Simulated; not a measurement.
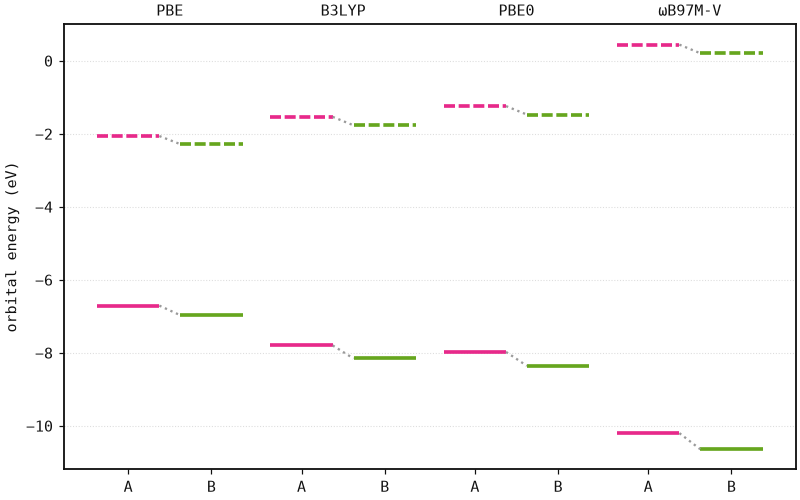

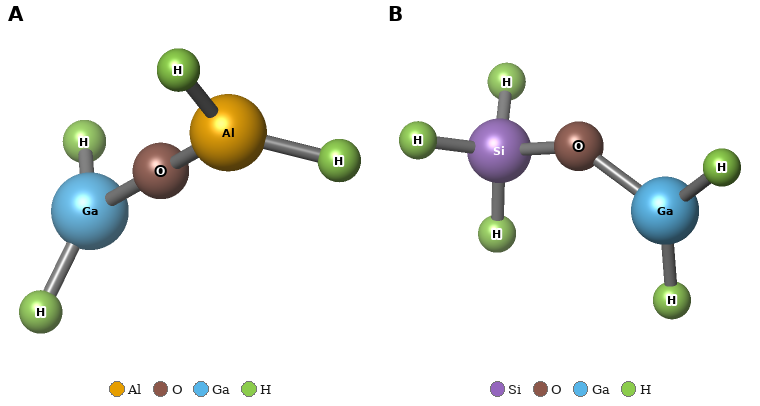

One change: A, GaAlH₄O (SMILES [AlH2][O][GaH2]), becomes B, GaSiH₅O (SMILES [SiH3][O][GaH2]). AlH₂ on O is replaced by SiH₃. HOMO (solid) and LUMO (dashed) computed in def2-TZVPP at PBE0-D4/def2-TZVP geometries, both minima by their frequencies, gas phase. Empty levels above zero depend strongly on the basis.

What does the change do to HOMO and LUMO?

Answer. PBE: the HOMO falls by 0.26 eV, the LUMO falls by 0.22 eV, and the separation goes from 4.65 to 4.69 eV. B3LYP: the HOMO falls by 0.36 eV, the LUMO falls by 0.23 eV, and the separation goes from 6.26 to 6.39 eV. PBE0: the HOMO falls by 0.38 eV, the LUMO falls by 0.23 eV, and the separation goes from 6.73 to 6.88 eV. ωB97M-V: the HOMO falls by 0.44 eV, the LUMO falls by 0.23 eV, and the separation goes from 10.64 to 10.85 eV.

Do the functionals agree on the effect?

Answer. They agree on the direction for both levels; the HOMO shift lies between −0.44 and −0.26 eV and the LUMO shift between −0.23 and −0.22 eV, while the separations themselves differ by up to 6.2 eV between functionals.
